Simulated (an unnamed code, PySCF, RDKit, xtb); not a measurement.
# Isomers of C3H11NZr, a sample narrowed down, part 2 of 2

A sample of isomers of C3H11NZr is drawn. Aim: find which of them has the lowest free energy at 298.15 K, then its properties. The sample is small against all isomers, and the most stable one of this formula need not be in it. One structure proposed beforehand is put among the starts (marked given), to see whether the search confirms or beats it.

xtb, the unnamed code and PySCF; isolated molecules. The steps go on from the part before.

### Step 10. c154a at MP2/def2-TZVPP

The input, input.yaml:

```yaml
crystal:
  periodic: [false, false, false]
  atoms:
    - {symbol: C, position_ang: [-0.452404, 1.007713, -1.819612]}
    - {symbol: C, position_ang: [1.979907, 0.514516, 0.850244]}
    - {symbol: C, position_ang: [-0.377711, -2.093889, -0.124485]}
    - {symbol: "N", position_ang: [-1.506263, 0.765146, 1.466059]}
    - {symbol: Zr, position_ang: [-0.095541, 0.093893, 0.179770]}
    - {symbol: H, position_ang: [-0.220821, 2.089111, -1.820603]}
    - {symbol: H, position_ang: [0.199826, 0.530995, -2.576374]}
    - {symbol: H, position_ang: [-1.494780, 0.897693, -2.169190]}
    - {symbol: H, position_ang: [2.019058, 1.038155, 1.823832]}
    - {symbol: H, position_ang: [2.512729, 1.148607, 0.116097]}
    - {symbol: H, position_ang: [2.560041, -0.421727, 0.958834]}
    - {symbol: H, position_ang: [-0.054636, -2.670411, 0.762624]}
    - {symbol: H, position_ang: [0.232832, -2.439306, -0.980986]}
    - {symbol: H, position_ang: [-1.425248, -2.376679, -0.333133]}
    - {symbol: H, position_ang: [-1.368025, 1.265031, 2.343083]}
    - {symbol: H, position_ang: [-2.508964, 0.651150, 1.323839]}
basis:
  gaussian:
    orbitals: def2-TZVPP
correlation:
  method: mp2
  frozen_orbitals: {"N": 1, H: 0, Zr: 0, C: 1}
```

Run with:

```console
$ dft run input.yaml --threads 2 --pin off --max-ram 6090MiB --events-out events.jsonl --progress --plain --runs-dir runs
```

The log of the run:

```text
Warning: RAYON_NUM_THREADS=2 ignored (pool sized by the plan → 2); use --threads N
Functional definition: HF
  name "HF"
  exchange = exact_x
  correlation = 0
1943 factors; integrals over basis functions are off by at most 1.2e-3 eV
mean field evaluation 1: about -6007.7785 eV, gradient 6.0e1 eV
mean field evaluation 2: about -6007.8913 eV, gradient 6.0e1 eV
mean field evaluation 4: about -6015.9369 eV, gradient 5.1e0 eV
mean field evaluation 8: about -6016.0560 eV, gradient 4.7e-1 eV
mean field -6016.05713739 eV, -221.0860219693 hartree, gradient 1.3e-6 eV, S^2 0.000000; 0 other end points of the search recorded, 0 dependent functions left out
4 core orbitals not correlated: weight in the atoms' cores, before any rotation towards them, 1.000 or more for the frozen orbitals, at most 0.000 for the correlated occupied ones
reference -6016.05713739 eV, -221.0860219693 hartree; 20, 20 occupied and 310, 310 virtual orbitals, 1943 factors
second order -30.54156244 eV of doubles, -0.00000000 eV of singles
Total energy: -6046.59869983 eV, -222.2084036870 hartree
```

Run time: 9.9 s. Hardware: 2 threads of Arm Neoverse V2, shared host; peak memory 1 GiB.

### Step 11. c490 at CCSD(T)/def2-SVP

The input, input.yaml:

```yaml
crystal:
  periodic: [false, false, false]
  atoms:
    - symbol: C
      position_ang: [-1.479256, 0.204103, -1.547244]
    - symbol: C
      position_ang: [1.700945, 0.428926, 2.077971]
    - symbol: C
      position_ang: [0.031056, -1.587099, -0.917577]
    - symbol: "N"
      position_ang: [-0.447869, -0.256639, -0.646341]
    - symbol: Zr
      position_ang: [0.050484, 1.071173, 0.765526]
    - symbol: H
      position_ang: [-1.805886, 1.226533, -1.276740]
    - symbol: H
      position_ang: [-1.127134, 0.247324, -2.595167]
    - symbol: H
      position_ang: [-2.376835, -0.441747, -1.512796]
    - symbol: H
      position_ang: [1.339462, 0.390581, 3.124694]
    - symbol: H
      position_ang: [2.517039, 1.177207, 2.036732]
    - symbol: H
      position_ang: [2.140782, -0.556665, 1.841769]
    - symbol: H
      position_ang: [0.807424, -1.880004, -0.193526]
    - symbol: H
      position_ang: [0.472211, -1.665062, -1.929882]
    - symbol: H
      position_ang: [-0.783241, -2.334312, -0.854577]
    - symbol: H
      position_ang: [0.476825, 2.659167, -0.129397]
    - symbol: H
      position_ang: [-1.516006, 1.316511, 1.756553]
basis:
  gaussian: {orbitals: def2-SVP}
correlation: {method: ccsd_t, frozen_orbitals: {"N": 1, H: 0, Zr: 0, C: 1}}
```

Run with:

```console
$ dft run input.yaml --threads 2 --pin off --max-ram 6090MiB --events-out events.jsonl --progress --plain --runs-dir runs
```

The log of the run, shortened:

```text
Warning: RAYON_NUM_THREADS=2 ignored (pool sized by the plan → 2); use --threads N
Functional definition: HF
  name "HF"
[...]
1489 factors; integrals over basis functions are off by at most 1.2e-3 eV
[...]
mean field -6009.07328500 eV, -220.8293701275 hartree, gradient 2.1e-6 eV, S^2 0.000000; 0 other end points of the search recorded, 0 dependent functions left out
4 core orbitals not correlated: weight in the atoms' cores, before any rotation towards them, 1.000 or more for the frozen orbitals, at most 0.000 for the correlated occupied ones
reference -6009.07328500 eV, -220.8293701275 hartree; 20, 20 occupied and 118, 118 virtual orbitals, 1489 factors
second order -23.53381790 eV of doubles, -0.00000000 eV of singles
cycle   1  -24.44268099 eV  change   -9.1e-1 eV  update   1.4e-1
[...]
cycle  10  -25.32509741 eV  change    4.2e-5 eV  update   3.5e-5
perturbative correction -0.84388633 eV, -0.0310122506 hartree
Total energy: -6035.24226873 eV, -221.7910625418 hartree
```

Run time: 50 s. Hardware: 2 threads of Arm Neoverse V2, shared host; peak memory 1.3 GiB.

### Step 12. Free energies and the winner

Energies in kcal/mol from c154a; G adds the thermal terms to the CCSD(T)/def2-SVP + MP2/def2-TZVPP - MP2/def2-SVP energy.

| label | SMILES | spin | PBE0-D4/def2-SVP | HF/def2-SVP | MP2/def2-SVP | CCSD(T)/def2-SVP + MP2/def2-TZVPP - MP2/def2-SVP | G | share at equilibrium | T1 |
| --- | --- | --- | --- | --- | --- | --- | --- | --- | --- |
| c154a | [CH3][Zr]([CH3])([CH3])[NH2] | singlet | 0.0 | 0.0 | 0.0 | 0.0 | 0.0 | 100.0 % | 0.015 |
| c490 | [CH3][ZrH2][N]([CH3])[CH3] ‡ | singlet | 29.5 | 26.4 | 30.4 | 34.6 | 38.0 | < 0.1 % | 0.016 |
| c378 | [CH3].[CH3][Zr]([CH3])[NH2] ‡ | triplet | 71.9 | 53.3 | 76.0 | 72.5 | 71.2 | < 0.1 % | 0.019 |

‡ marks the bonded skeleton alone, with all bonds drawn single: no Lewis structure was assigned that passes a check against the bond lengths.

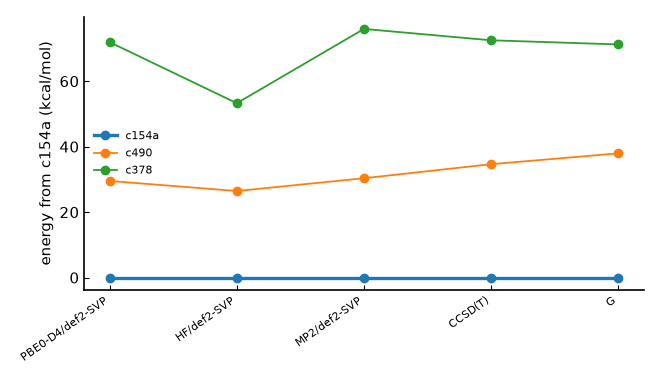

The finalists at each level, measured from c154a.

Lowest found: c154a, `[CH3][Zr]([CH3])([CH3])[NH2]`, a singlet. Bond lengths: C1–Zr5 2.227 Å, C2–Zr5 2.221 Å, C3–Zr5 2.227 Å, N4–Zr5 2.024 Å, C1–H6 1.106 Å, C1–H7 1.107 Å, C1–H8 1.105 Å, C2–H9 1.106 Å, C2–H10 1.107 Å, C2–H11 1.107 Å, C3–H12 1.106 Å, C3–H13 1.107 Å, C3–H14 1.105 Å, N4–H15 1.019 Å, N4–H16 1.019 Å. Some angles: C1–Zr5–C2 110.1°, C1–Zr5–C3 105.1°, C1–Zr5–N4 108.8°, C2–Zr5–C3 110.2°, C2–Zr5–N4 113.4°, C3–Zr5–N4 108.9°, Zr5–C1–H6 111.6°, Zr5–C1–H7 110.0°, Zr5–C1–H8 113.2°, Zr5–C2–H9 112.9°.

```xyz
16

C    -0.4524    1.0077   -1.8196
C     1.9799    0.5145    0.8502
C    -0.3777   -2.0939   -0.1245
N    -1.5063    0.7651    1.4661
Zr   -0.0955    0.0939    0.1798
H    -0.2208    2.0891   -1.8206
H     0.1998    0.5310   -2.5764
H    -1.4948    0.8977   -2.1692
H     2.0191    1.0382    1.8238
H     2.5127    1.1486    0.1161
H     2.5600   -0.4217    0.9588
H    -0.0546   -2.6704    0.7626
H     0.2328   -2.4393   -0.9810
H    -1.4252   -2.3767   -0.3331
H    -1.3680    1.2650    2.3431
H    -2.5090    0.6512    1.3238
```

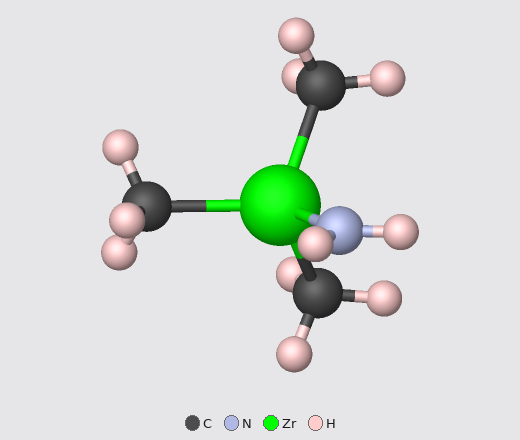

The lowest structure found, seen from a chosen angle (carbon dark grey, nitrogen light blue, zirconium green, hydrogen pink).

### Step 13. Density, orbitals and dipole (PBE0/def2-SVPD)

The input, input.yaml:

```yaml
crystal:
  periodic: [false, false, false]
  atoms:
    - {symbol: C, position_ang: [-0.452404, 1.007713, -1.819612]}
    - {symbol: C, position_ang: [1.979907, 0.514516, 0.850244]}
    - {symbol: C, position_ang: [-0.377711, -2.093889, -0.124485]}
    - {symbol: "N", position_ang: [-1.506263, 0.765146, 1.466059]}
    - {symbol: Zr, position_ang: [-0.095541, 0.093893, 0.179770]}
    - {symbol: H, position_ang: [-0.220821, 2.089111, -1.820603]}
    - {symbol: H, position_ang: [0.199826, 0.530995, -2.576374]}
    - {symbol: H, position_ang: [-1.494780, 0.897693, -2.169190]}
    - {symbol: H, position_ang: [2.019058, 1.038155, 1.823832]}
    - {symbol: H, position_ang: [2.512729, 1.148607, 0.116097]}
    - {symbol: H, position_ang: [2.560041, -0.421727, 0.958834]}
    - {symbol: H, position_ang: [-0.054636, -2.670411, 0.762624]}
    - {symbol: H, position_ang: [0.232832, -2.439306, -0.980986]}
    - {symbol: H, position_ang: [-1.425248, -2.376679, -0.333133]}
    - {symbol: H, position_ang: [-1.368025, 1.265031, 2.343083]}
    - {symbol: H, position_ang: [-2.508964, 0.651150, 1.323839]}
basis:
  gaussian:
    orbitals: def2-SVPD
hamiltonian:
  xc: {name: PBE0}
output:
  forces: true
  orbitals: {seedname: orbitals}
```

Run with:

```console
$ dft run input.yaml --threads 2 --pin off --max-ram 6090MiB --events-out events.jsonl --progress --plain --runs-dir runs
```

The log of the run, shortened:

```text
Warning: RAYON_NUM_THREADS=2 ignored (pool sized by the plan → 2); use --threads N
Functional definition: PBE0
  name "PBE0"
[...]
1742 factors; their error is unknown
[...]
mean field -6052.23171541 eV, -222.4154131915 hartree, gradient 1.3e-5 eV, S^2 0.000000; 0 other end points of the search recorded, 0 dependent functions left out
[...]
reference -6052.23177368 eV, -222.4154153326 hartree; 24, 24 occupied and 178, 178 virtual orbitals, 1742 factors
Total energy: -6052.23177368 eV, -222.4154153326 hartree
Atom 0 at    -0.452404     1.007713    -1.819612 Å, force    -0.010441     0.030600    -0.040610 eV/Å
Atom 1 at     1.979907     0.514516     0.850244 Å, force     0.051559     0.014290     0.023060 eV/Å
Atom 2 at    -0.377711    -2.093889    -0.124485 Å, force    -0.007945    -0.055615     0.003142 eV/Å
Atom 3 at    -1.506263     0.765146     1.466059 Å, force    -0.256626     0.114104     0.210738 eV/Å
[...]
Atom 6 at     0.199826     0.530995    -2.576374 Å, force    -0.027445     0.022643     0.019480 eV/Å
Atom 7 at    -1.494780     0.897693    -2.169190 Å, force     0.042466     0.006804     0.005445 eV/Å
Atom 8 at     2.019058     1.038155     1.823832 Å, force     0.004787    -0.017801    -0.033679 eV/Å
Atom 9 at     2.512729     1.148607     0.116097 Å, force    -0.010990    -0.021803     0.027987 eV/Å
Atom 10 at     2.560041    -0.421727     0.958834 Å, force    -0.012747     0.034684    -0.002038 eV/Å
Atom 11 at    -0.054636    -2.670411     0.762624 Å, force    -0.012382     0.016587    -0.045357 eV/Å
Atom 12 at     0.232832    -2.439306    -0.980986 Å, force    -0.027673     0.004128     0.034810 eV/Å
Atom 13 at    -1.425248    -2.376679    -0.333133 Å, force     0.046186     0.003825     0.006688 eV/Å
Atom 14 at    -1.368025     1.265031     2.343083 Å, force     0.004365    -0.055862    -0.096244 eV/Å
Atom 15 at    -2.508964     0.651150     1.323839 Å, force     0.114077     0.008136     0.009905 eV/Å
Dipole moment:    -0.130785     0.111644     0.211870 e Å
```

Wall time 7.5 s (2 threads of Arm Neoverse V2, shared host); peak memory 0.57 GiB.

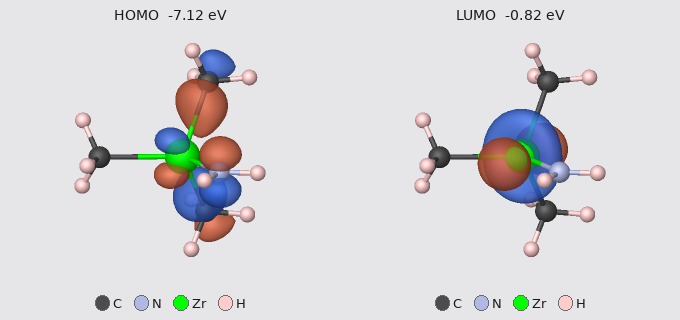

Frontier orbitals of this run, surfaces at ±0.2 Å^-3/2.

### Step 14. Electronic excitations (TD-PBE0/def2-SVPD)

An in-house driver calls PySCF's response routines at TD-PBE0/def2-SVPD; it has no typed input.

The log of the run:

```text
coarse grid: 56064 points
cycle   1  E = -221.4955819059  dE = -5.549e+00  |g| = 1.773e+00  |ddm| = 6.042e+00
cycle   2  E = -220.9321912900  dE =  5.634e-01  |g| = 2.097e+00  |ddm| = 1.270e+01
cycle   3  E = -222.3934583453  dE = -1.461e+00  |g| = 2.856e-01  |ddm| = 1.166e+01
cycle   4  E = -222.3981108601  dE = -4.653e-03  |g| = 2.526e-01  |ddm| = 7.062e-01
cycle   5  E = -222.4152705367  dE = -1.716e-02  |g| = 2.732e-02  |ddm| = 3.037e-01
cycle   6  E = -222.4154792194  dE = -2.087e-04  |g| = 4.645e-03  |ddm| = 4.543e-02
cycle   7  E = -222.4154834448  dE = -4.225e-06  |g| = 3.128e-03  |ddm| = 1.076e-02
final grid: 118112 points
cycle   8  E = -222.4154992189  dE =  2.599e-06  |g| = 4.475e-03  |ddm| = 1.250e-02
cycle   9  E = -222.4154932017  dE =  6.017e-06  |g| = 6.497e-03  |ddm| = 1.262e-02
cycle  10  E = -222.4155046755  dE = -1.147e-05  |g| = 1.553e-04  |ddm| = 7.412e-03
cycle  11  E = -222.4155046819  dE = -6.332e-09  |g| = 2.349e-05  |ddm| = 1.781e-04
cycle  12  E = -222.4155046820  dE = -1.336e-10  |g| = 1.474e-05  |ddm| = 6.415e-05
converged SCF energy = -222.4155046820

Static polarisability (au): isotropic 95.912, principal 92.861 96.582 98.293

Singlet excitations
state   eV       nm        f      main configurations
  1   4.5005    275.5   0.00184   H->L 0.95
  2   4.6938    264.1   0.00100   H-1->L 0.94
  3   4.9640    249.8   0.00105   H-1->L+1 0.94
  4   5.0786    244.1   0.00085   H->L+1 0.74, H-2->L 0.13
  5   5.1577    240.4   0.00019   H-2->L 0.83, H->L+1 0.14
  6   5.1774    239.5   0.00164   H-3->L 0.91
  7   5.5788    222.2   0.00730   H-2->L+1 0.94
  8   5.8515    211.9   0.04828   H-3->L+1 0.79

Triplet excitations (Tamm-Dancoff, eV): 4.2162 4.2862 4.6157
```

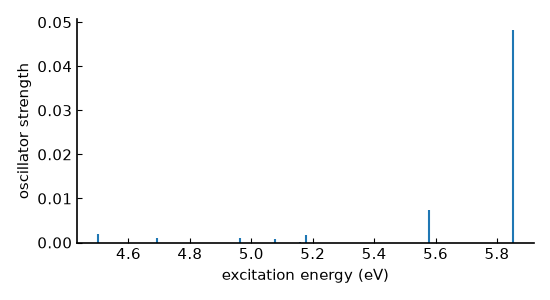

Vertical excitations as sticks.

The roots found:

| excited state | energy (eV) | strength |
| --- | --- | --- |
| 1 | 4.500 | 0.0018 |
| 2 | 4.694 | 0.0010 |
| 3 | 4.964 | 0.0010 |
| 4 | 5.079 | 0.0008 |
| 5 | 5.158 | 0.0002 |
| 6 | 5.177 | 0.0016 |
| 7 | 5.579 | 0.0073 |
| 8 | 5.851 | 0.0483 |

### Step 15. The cation at the same geometry (PBE0/def2-SVPD)

Edit input.yaml of step 13 so:

```diff
@@ -22,6 +22,7 @@
     orbitals: def2-SVPD
+total_charge: 1
+magnetization:
+  spin_polarized: true
+  initial_magnetization: 1
 hamiltonian:
-  xc: {name: PBE0}
-output:
-  forces: true
-  orbitals: {seedname: orbitals}
+  xc: pbe0
```

Run with:

```console
$ dft run input.yaml --threads 2 --pin off --max-ram 6090MiB --events-out events.jsonl --progress --plain --runs-dir runs
```

The log of the run:

```text
Warning: RAYON_NUM_THREADS=2 ignored (pool sized by the plan → 2); use --threads N
Functional definition: PBE0
  name "PBE0"
  parameter a = 0.25
  parameter kappa = 0.804
  parameter beta = 0.06672455060314922
  exchange = (1 - a)*pbe_x(kappa = kappa, mu = beta*pi^2/3) + a*exact_x
  correlation = pbe_c(beta = beta)
1742 factors; their error is unknown
mean field evaluation 1: about -6019.2239 eV, gradient 7.3e1 eV
mean field evaluation 2: about -5955.3401 eV, gradient 1.3e2 eV
mean field evaluation 4: about -6040.8833 eV, gradient 2.1e1 eV
mean field evaluation 8: about -6043.2430 eV, gradient 1.6e0 eV
mean field evaluation 16: about -6043.2847 eV, gradient 7.0e-1 eV
mean field evaluation 32: about -6043.3745 eV, gradient 8.1e-6 eV
mean field evaluation 64: about -6043.3544 eV, gradient 1.8e-1 eV
mean field -6043.37451215 eV, -222.0899169753 hartree, gradient 8.1e-6 eV, S^2 0.768634; 7 other end points of the search recorded, 0 dependent functions left out
reference -6043.37456266 eV, -222.0899188314 hartree; 24, 23 occupied and 178, 179 virtual orbitals, 1742 factors
Total energy: -6043.37456266 eV, -222.0899188314 hartree
```

Run time: 42 s. Hardware: 2 threads of Arm Neoverse V2, shared host; peak memory 0.99 GiB.

Difference from the parent: 8.86 eV.

### Step 16. The anion at the same geometry (PBE0/def2-SVPD)

Edit input.yaml of step 15 so:

```diff
@@ -22,3 +22,6 @@
     orbitals: def2-SVPD
-total_charge: 1
+hamiltonian:
+  xc: {name: PBE0}
+scf:
+  lower_state_search: "off"
 magnetization:
@@ -26,3 +29,2 @@
   initial_magnetization: 1
-hamiltonian:
-  xc: pbe0
+total_charge: -1
```

Run with:

```console
$ dft run input.yaml --threads 2 --pin off --max-ram 6090MiB --events-out events.jsonl --progress --plain --runs-dir runs
```

The log of the run, shortened:

```text
Warning: RAYON_NUM_THREADS=2 ignored (pool sized by the plan → 2); use --threads N
Functional definition: PBE0
  name "PBE0"
[...]
1742 factors; their error is unknown
[...]
mean field -6051.43590886 eV, -222.3861678402 hartree, gradient 2.7e-6 eV, S^2 0.752253; 0 other end points of the search recorded, 0 dependent functions left out
reference -6051.43597752 eV, -222.3861703633 hartree; 25, 24 occupied and 177, 178 virtual orbitals, 1742 factors
Total energy: -6051.43597752 eV, -222.3861703633 hartree
Checks for a lower state left out: stability, starts, cluster_reference, orbital_swaps, neighbouring_geometries, increment
```

Run time: 14 s. Hardware: 2 threads of Arm Neoverse V2, shared host; peak memory 0.68 GiB.

Parent less the species with the added electron: -0.80 eV. In this basis the extra electron isn't bound at this geometry, so the number hangs on the basis; a diffuse state bound by the dipole can't be described by it.

### Step 17. The triplet at the same geometry (PBE0/def2-SVPD)

Edit input.yaml of step 16 so:

```diff
@@ -22,9 +22,7 @@
     orbitals: def2-SVPD
+total_charge: 0
 hamiltonian:
-  xc: {name: PBE0}
-scf:
-  lower_state_search: "off"
+  xc: pbe0
 magnetization:
   spin_polarized: true
-  initial_magnetization: 1
-total_charge: -1
+  initial_magnetization: 2
```

Run with:

```console
$ dft run input.yaml --threads 2 --pin off --max-ram 6090MiB --events-out events.jsonl --progress --plain --runs-dir runs
```

The log of the run:

```text
Warning: RAYON_NUM_THREADS=2 ignored (pool sized by the plan → 2); use --threads N
Functional definition: PBE0
  name "PBE0"
  parameter a = 0.25
  parameter kappa = 0.804
  parameter beta = 0.06672455060314922
  exchange = (1 - a)*pbe_x(kappa = kappa, mu = beta*pi^2/3) + a*exact_x
  correlation = pbe_c(beta = beta)
1742 factors; their error is unknown
mean field evaluation 1: about -6032.6986 eV, gradient 5.7e1 eV
mean field evaluation 2: about -6023.5962 eV, gradient 6.8e1 eV
mean field evaluation 4: about -6047.7222 eV, gradient 6.6e0 eV
mean field evaluation 8: about -6047.9825 eV, gradient 6.0e-1 eV
mean field evaluation 16: about -6047.9828 eV, gradient 1.1e-2 eV
mean field evaluation 32: about -6047.9828 eV, gradient 3.5e-4 eV
mean field evaluation 64: about -6047.9006 eV, gradient 1.1e0 eV
mean field -6047.98283268 eV, -222.2592696309 hartree, gradient 3.7e-6 eV, S^2 2.006888; 7 other end points of the search recorded, 0 dependent functions left out
reference -6047.98289111 eV, -222.2592717781 hartree; 25, 23 occupied and 177, 179 virtual orbitals, 1742 factors
Total energy: -6047.98289111 eV, -222.2592717781 hartree
```

Wall time 57 s (2 threads of Arm Neoverse V2, shared host); peak memory 1 GiB.

It lies 4.25 eV above the singlet.

### Step 18. What came out

What follows sums up all 2 parts.

| quantity | value |
| --- | --- |
| lowest structure found | [CH3][Zr]([CH3])([CH3])[NH2], singlet |
| next finalist | [CH3][ZrH2][N]([CH3])[CH3] ‡, singlet, 38.0 kcal/mol higher in G |
| share at equilibrium, among the finalists | 100.0 % |
| funnel | 10 starts, 5 minima at GFN2-xTB from these starts (6 with those found later), 5 screening runs, 3 relaxed, 3 ranked |
| dipole moment (PBE0/def2-SVPD) | 1.31 D |
| HOMO energy (PBE0/def2-SVPD) | -7.12 eV |
| LUMO energy (PBE0/def2-SVPD) | -0.82 eV |
| HOMO–LUMO gap (PBE0/def2-SVPD) | 6.30 eV |
| lowest excitation (TD-PBE0/def2-SVPD) | 4.50 eV (f = 0.002) |
| strongest of the states computed, same level | 5.85 eV (f = 0.048) |
| lowest triplet excitation, same level, Tamm-Dancoff | 4.22 eV |
| vertical ionisation energy | 8.86 eV |
| vertical electron affinity | -0.80 eV (unbound: the value depends on the basis) |
| vertical triplet less singlet | +4.25 eV |

In words: `[CH3][Zr]([CH3])([CH3])[NH2]` comes out lowest. Among the finalists first place is clear (38.0 kcal/mol); structures outside the list aren't covered. PBE0-D4/def2-SVP, HF/def2-SVP and MP2/def2-SVP already put its bonding pattern lowest among the structures in one piece. Spin-orbit coupling, which matters for elements this heavy, is left out. The structure proposed beforehand is the winner. Lowest found is not proven lowest: the search is finite, and each finalist counts with one conformer. Only 1 drawn pattern was tried, so whole families of isomers are missing, and the result ranks this sample alone. The lowest isomer need not be the one that is made and kept in a bottle, which depends on barriers.

‡ marks the bonded skeleton alone, with all bonds drawn single: no Lewis structure was assigned that passes a check against the bond lengths.
